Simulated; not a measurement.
# C6H5O2 (ohout): levels of theory

Aim: for C6H5O2 (ohout), compare levels of theory; the runs are relaxing the atoms and single point.

Method: DFT PBE0, Gaussian basis def2-TZVPD, and further levels as typed in the inputs.

**1. The system as given**

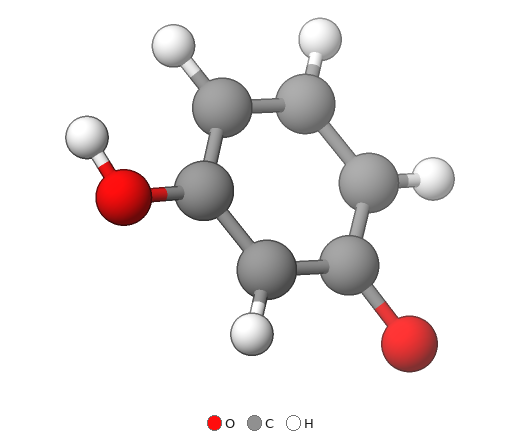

Start, viewed from a chosen angle; oxygen red, carbon grey, hydrogen white.

Coordinates:

```xyz
13

O    -2.2473   -1.4474   -0.2228
C    -1.1493   -0.6461   -0.1084
C    -1.2701    0.7396   -0.0347
C    -0.1202    1.5239    0.0819
C     1.1391    0.9211    0.1239
C     1.2371   -0.4664    0.0486
O     2.4477   -1.0938    0.0862
C     0.0991   -1.2562   -0.0675
H    -2.2418    1.2221   -0.0660
H    -0.2055    2.6060    0.1401
H     2.0237    1.5434    0.2147
H     3.1437   -0.4220    0.1683
H     0.1843   -2.3365   -0.1256
```

**2. Relaxing the atoms: C6H5O2 (ohout)**

input.yaml

```yaml
crystal:
  periodic: [false, false, false]
  atoms:
    - { symbol: O, position_ang: [-2.24733, -1.44743, -0.22279] }
    - { symbol: C, position_ang: [-1.14933, -0.64614, -0.10843] }
    - { symbol: C, position_ang: [-1.27008, 0.73961, -0.03465] }
    - { symbol: C, position_ang: [-0.12018, 1.52388, 0.08191] }
    - { symbol: C, position_ang: [1.13911, 0.92109, 0.12391] }
    - { symbol: C, position_ang: [1.23706, -0.46638, 0.04863] }
    - { symbol: O, position_ang: [2.44774, -1.09376, 0.08621] }
    - { symbol: C, position_ang: [0.09907, -1.25616, -0.06752] }
    - { symbol: H, position_ang: [-2.24178, 1.22214, -0.06604] }
    - { symbol: H, position_ang: [-0.20552, 2.60602, 0.14007] }
    - { symbol: H, position_ang: [2.02367, 1.54344, 0.21469] }
    - { symbol: H, position_ang: [3.14373, -0.42198, 0.1683] }
    - { symbol: H, position_ang: [0.18427, -2.33653, -0.12559] }
magnetization:
  spin_polarized: true
  initial_magnetization: 1
basis:
  gaussian: { orbitals: def2-TZVPD }
hamiltonian:
  xc: pbe0
relax:
  f_tol: 0.004
  max_steps: 80
output:
  orbitals: {}
```

The run is started by

```
$ dft run input.yaml --threads 8 --pin off --max-ram 24576MiB --backend cpu --events-out ev --progress --plain --runs-dir out
```

What it wrote, cut to the lines that bear on the results:

```text
Warning: RAYON_NUM_THREADS=8 ignored (pool sized by the plan → 8); use --threads N
[...]
Functional definition: PBE0
[...]
1667 factors; their error is unknown
[...]
mean field -10388.05584354 eV, -381.7540109728 hartree, gradient 3.0e-5 eV, S^2 0.796664; 2 other end points of the search recorded, 0 dependent functions left out
[...]
reference -10388.05588968 eV, -381.7540126685 hartree; 29, 28 occupied and 318, 319 virtual orbitals, 1667 factors
relax step   1: F+E_penalty+E_count = -10388.05584354 eV  Δ(F+E_penalty+E_count) = +0.000e0 eV  max|allowed force component| = 3.404e0 eV/Å  Δτ_max = 0.0000 Å  (82 SCF iters, accepted)
[...]
relax step   3: F+E_penalty+E_count = -10388.35441145 eV  Δ(F+E_penalty+E_count) = -1.031e-1 eV  max|allowed force component| = 1.496e0 eV/Å  Δτ_max = 0.0585 Å  (70 SCF iters, accepted)
[...]
relax step   5: F+E_penalty+E_count = -10388.38200060 eV  Δ(F+E_penalty+E_count) = -2.109e-2 eV  max|allowed force component| = 3.905e-2 eV/Å  Δτ_max = 0.0171 Å  (67 SCF iters, accepted)
[...]
relax step   7: F+E_penalty+E_count = -10388.38210121 eV  Δ(F+E_penalty+E_count) = -9.052e-6 eV  max|allowed force component| = 5.597e-3 eV/Å  Δτ_max = 0.0007 Å  (67 SCF iters, accepted)
[...]
relax step   8: F+E_penalty+E_count = -10388.38210258 eV  Δ(F+E_penalty+E_count) = -1.370e-6 eV  max|allowed force component| = 9.755e-3 eV/Å  Δτ_max = 0.0010 Å  (68 SCF iters, accepted)
[...]
1667 factors; their error is unknown
[...]
mean field -10388.38210374 eV, -381.7660008142 hartree, gradient 1.5e-5 eV, S^2 0.803162; 3 other end points of the search recorded, 0 dependent functions left out
[...]
reference -10388.38214950 eV, -381.7660024959 hartree; 29, 28 occupied and 318, 319 virtual orbitals, 1667 factors
Total energy: -10388.38214950 eV, -381.7660024959 hartree
Atom 0 at    -2.210519    -1.372441    -0.216131 Å, force    -0.000049    -0.000079    -0.000053 eV/Å
Atom 1 at    -1.183654    -0.674300    -0.112191 Å, force     0.000206    -0.000184     0.000081 eV/Å
Atom 2 at    -1.272972     0.768346    -0.033159 Å, force    -0.000209     0.000110     0.000011 eV/Å
Atom 3 at    -0.138136     1.525832     0.080918 Å, force    -0.000157     0.000049     0.000011 eV/Å
Atom 4 at     1.118990     0.915584     0.122369 Å, force     0.000299    -0.000461    -0.000019 eV/Å
Atom 5 at     1.242997    -0.485943     0.047865 Å, force    -0.001041    -0.000023    -0.000132 eV/Å
Atom 6 at     2.456207    -1.086450     0.087181 Å, force     0.000624    -0.000071     0.000015 eV/Å
Atom 7 at     0.125852    -1.269431    -0.066645 Å, force    -0.000044     0.000353     0.000019 eV/Å
Atom 8 at    -2.262437     1.207102    -0.068212 Å, force    -0.000013     0.000136     0.000000 eV/Å
Atom 9 at    -0.200738     2.606326     0.140389 Å, force    -0.000092     0.000056    -0.000022 eV/Å
Atom 10 at     2.012719     1.526122     0.213033 Å, force     0.000175     0.000119     0.000019 eV/Å
Atom 11 at     3.149110    -0.425065     0.168380 Å, force     0.000156    -0.000069     0.000049 eV/Å
Atom 12 at     0.203011    -2.347881    -0.125098 Å, force     0.000145     0.000064     0.000019 eV/Å
Dipole moment:     0.778692     0.724505     0.090230 e Å
```

Run time: 2.1 min. Hardware: 8 threads of Intel Xeon 6975P-C (Granite Rapids), shared host; peak memory 2.2 GiB.

The steps of the relaxation:

| step | energy from step 1 (eV) | largest force component (eV/Å) |
| --- | --- | --- |
| 1 | 0.0000 | 3.4038 |
| 2 | -0.1955 | 2.5739 |
| 3 | -0.2986 | 1.4958 |
| 4 | -0.3051 | 0.9783 |
| 5 | -0.3262 | 0.0390 |
| 6 | -0.3262 | 0.0125 |
| 7 | -0.3263 | 0.0056 |
| 8 | -0.3263 | 0.0098 |
| 9 | -0.3263 | 0.0010 |

Step 1 is the start.

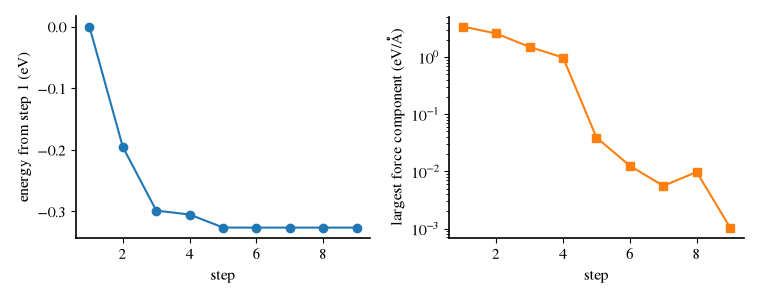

Energy and largest force along the relaxation.

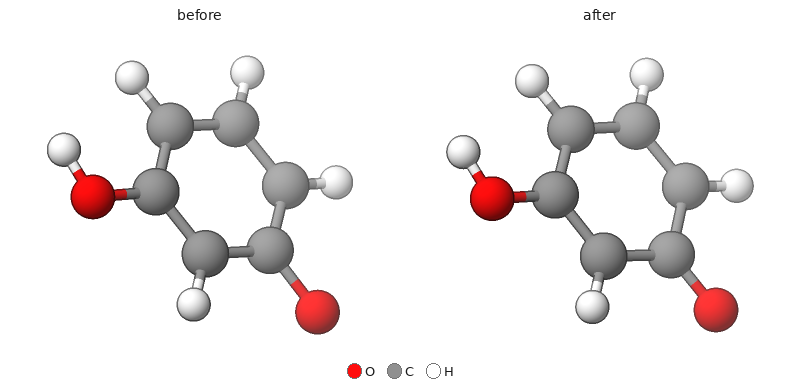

The structure before (left) and after (right) the relaxation, drawn at the same scale.

Before: Bond lengths: O1–C2 1.364 Å, C2–C3 1.393 Å, C3–C4 1.397 Å, C4–C5 1.397 Å, C5–C6 1.393 Å, C6–O7 1.364 Å, C2–C8 1.390 Å, C6–C8 1.390 Å, C3–H9 1.085 Å, C4–H10 1.087 Å, C5–H11 1.085 Å, O7–H12 0.971 Å, C8–H13 1.085 Å. Angles (14 of 19 angles, heavy atoms first): O1–C2–C3 121.3°, O1–C2–C8 117.9°, C3–C2–C8 120.9°, C2–C3–C4 119.4°, C3–C4–C5 120.2°, C4–C5–C6 119.4°, C5–C6–O7 121.3°, C5–C6–C8 120.9°, O7–C6–C8 117.9°, C2–C8–C6 119.2°, C2–C3–H9 121.2°, C4–C3–H9 119.3°, C3–C4–H10 119.9°, C5–C4–H10 119.9°.

After: Bond lengths: O1–C2 1.246 Å, C2–C3 1.448 Å, C3–C4 1.369 Å, C4–C5 1.398 Å, C5–C6 1.409 Å, C6–O7 1.354 Å, C2–C8 1.439 Å, C6–C8 1.369 Å, C3–H9 1.083 Å, C4–H10 1.084 Å, C5–H11 1.086 Å, O7–H12 0.961 Å, C8–H13 1.083 Å. Angles (14 of 19 angles, heavy atoms first): O1–C2–C3 120.8°, O1–C2–C8 121.4°, C3–C2–C8 117.8°, C2–C3–C4 120.3°, C3–C4–C5 120.4°, C4–C5–C6 120.8°, C5–C6–O7 121.2°, C5–C6–C8 120.1°, O7–C6–C8 118.7°, C2–C8–C6 120.6°, C2–C3–H9 117.3°, C4–C3–H9 122.4°, C3–C4–H10 120.5°, C5–C4–H10 119.0°.

**3. Single point: MP2 on Hartree-Fock, Gaussian basis aug-cc-pVDZ**

It takes the final geometry of step 2.

input.yaml

```yaml
crystal:
  periodic: [false, false, false]
  atoms:
    - { symbol: O, position_ang: [-2.21051893, -1.37244143, -0.21613141] }
    - { symbol: C, position_ang: [-1.1836538, -0.6743, -0.11219064] }
    - { symbol: C, position_ang: [-1.27297178, 0.76834588, -0.03315923] }
    - { symbol: C, position_ang: [-0.13813609, 1.52583203, 0.08091762] }
    - { symbol: C, position_ang: [1.11898963, 0.91558412, 0.12236941] }
    - { symbol: C, position_ang: [1.24299677, -0.48594347, 0.04786537] }
    - { symbol: O, position_ang: [2.45620676, -1.08645001, 0.08718117] }
    - { symbol: C, position_ang: [0.12585196, -1.26943115, -0.06664513] }
    - { symbol: H, position_ang: [-2.26243712, 1.207102, -0.06821211] }
    - { symbol: H, position_ang: [-0.20073761, 2.60632615, 0.14038895] }
    - { symbol: H, position_ang: [2.01271888, 1.52612243, 0.21303342] }
    - { symbol: H, position_ang: [3.1491102, -0.42506509, 0.16838045] }
    - { symbol: H, position_ang: [0.20301112, -2.34788144, -0.12509786] }
magnetization:
  spin_polarized: true
  initial_magnetization: 1
basis:
  gaussian: { orbitals: aug-cc-pVDZ }
correlation:
  method: mp2
scf:
  omitted_lower_state_checks: [cluster_reference]
```

The run is started by

```
$ dft run input.yaml --threads 8 --pin off --max-ram 24576MiB --backend cpu --events-out ev --progress --plain --runs-dir out
```

What it wrote, cut to the lines that bear on the results:

```text
Warning: RAYON_NUM_THREADS=8 ignored (pool sized by the plan → 8); use --threads N
[...]
Functional definition: HF
[...]
2292 factors; integrals over basis functions are off by at most 7.0e-4 eV
[...]
mean field -10337.09655658 eV, -379.8812917185 hartree, gradient 2.8e-6 eV, S^2 1.310760; 5 other end points of the search recorded, 0 dependent functions left out
8 core orbitals not correlated: weight in the atoms' cores, before any rotation towards them, 1.000 or more for the frozen orbitals, at most 0.000 for the correlated occupied ones
reference -10337.09655658 eV, -379.8812917185 hartree; 21, 20 occupied and 200, 201 virtual orbitals, 2292 factors
second order -30.23208979 eV of doubles, -0.00000000 eV of singles
Total energy: -10367.32864637 eV, -380.9923005264 hartree
Checks for a lower state left out: cluster_reference
```

Run time: 9.8 s. Hardware: 8 threads of Intel Xeon 6975P-C (Granite Rapids), shared host; peak memory 1.1 GiB.

**4. Single point: MP2 on Hartree-Fock, Gaussian basis aug-cc-pVTZ**

It takes the final geometry of step 2.

input.yaml, as its differences from that of step 3:

```diff
@@ -20,3 +20,3 @@
 basis:
-  gaussian: { orbitals: aug-cc-pVDZ }
+  gaussian: { orbitals: aug-cc-pVTZ }
 correlation:
```

The run is started by

```
$ dft run input.yaml --threads 8 --pin off --max-ram 24576MiB --backend cpu --events-out ev --progress --plain --runs-dir out
```

What it wrote, cut to the lines that bear on the results:

```text
Warning: RAYON_NUM_THREADS=8 ignored (pool sized by the plan → 8); use --threads N
[...]
[... 1 set-up line as earlier in the session ...]
[...]
2834 factors; integrals over basis functions are off by at most 1.2e-3 eV
[...]
mean field -10339.45772542 eV, -379.9680630732 hartree, gradient 2.5e-6 eV, S^2 1.319351; 5 other end points of the search recorded, 0 dependent functions left out
8 core orbitals not correlated: weight in the atoms' cores, before any rotation towards them, 1.000 or more for the frozen orbitals, at most 0.000 for the correlated occupied ones
reference -10339.45772542 eV, -379.9680630732 hartree; 21, 20 occupied and 454, 455 virtual orbitals, 2834 factors
second order -36.62148033 eV of doubles, -0.00000000 eV of singles
Total energy: -10376.07920576 eV, -381.3138776525 hartree
Checks for a lower state left out: cluster_reference
```

Wall time 48 s (8 threads of Intel Xeon 6975P-C (Granite Rapids), shared host); peak memory 3.9 GiB.

**5. Single point: CCSD(T) on Hartree-Fock, Gaussian basis aug-cc-pVDZ**

It takes the final geometry of step 2.

input.yaml, as its differences from that of step 4:

```diff
@@ -20,6 +20,8 @@
 basis:
-  gaussian: { orbitals: aug-cc-pVTZ }
+  gaussian: { orbitals: aug-cc-pVDZ }
 correlation:
-  method: mp2
+  method: ccsd_t
 scf:
   omitted_lower_state_checks: [cluster_reference]
+output:
+  orbitals: {}
```

The run is started by

```
$ dft run input.yaml --threads 8 --pin off --max-ram 24576MiB --backend cpu --events-out ev --progress --plain --runs-dir out
```

What it wrote, cut to the lines that bear on the results:

```text
Warning: RAYON_NUM_THREADS=8 ignored (pool sized by the plan → 8); use --threads N
[...]
[... 1 set-up line as earlier in the session ...]
[...]
2292 factors; integrals over basis functions are off by at most 7.0e-4 eV
[...]
mean field -10337.09655658 eV, -379.8812917185 hartree, gradient 2.8e-6 eV, S^2 1.310760; 5 other end points of the search recorded, 0 dependent functions left out
8 core orbitals not correlated: weight in the atoms' cores, before any rotation towards them, 1.000 or more for the frozen orbitals, at most 0.000 for the correlated occupied ones
reference -10337.09655658 eV, -379.8812917185 hartree; 21, 20 occupied and 200, 201 virtual orbitals, 2292 factors
second order -30.23208979 eV of doubles, -0.00000000 eV of singles
cycle   1  -30.75673858 eV  change   -5.2e-1 eV  update   1.6e-1
[...]
cycle  16  -32.25634812 eV  change   -1.6e-5 eV  update   2.6e-5
[...]
perturbative correction -1.39189883 eV, -0.0511513386 hartree
Total energy: -10370.74480353 eV, -381.1178419865 hartree
Checks for a lower state left out: cluster_reference
```

It took 2.5 min on 8 threads of Intel Xeon 6975P-C (Granite Rapids), shared host; peak memory 16 GiB.

**6. Summary of results**

| step | level | energy (eV) | charge | 2S+1 typed | ⟨S²⟩ | dipole (D) | time |
| --- | --- | --- | --- | --- | --- | --- | --- |
| 2 | PBE0, Gaussian basis def2-TZVPD | -10388.382 | 0 | 2 | 0.80 | 5.13 | 2.1 min |
| 3 | MP2 on Hartree-Fock, Gaussian basis aug-cc-pVDZ | -10367.329 | 0 | 2 | 1.31 | n/a | 9.8 s |
| 4 | MP2 on Hartree-Fock, Gaussian basis aug-cc-pVTZ | -10376.079 | 0 | 2 | 1.32 | n/a | 48 s |
| 5 | CCSD(T) on Hartree-Fock, Gaussian basis aug-cc-pVDZ | -10370.745 | 0 | 2 | 1.31 | n/a | 2.5 min |

Totals of different systems or levels have different zeros; only balanced differences at one level mean anything.

In words: In steps 3, 4, 5 ⟨S²⟩ lies far over S(S+1): such a determinant mixes spin states (near 1 for a typed singlet, half singlet and half triplet), so its energy isn't that of the typed multiplicity.
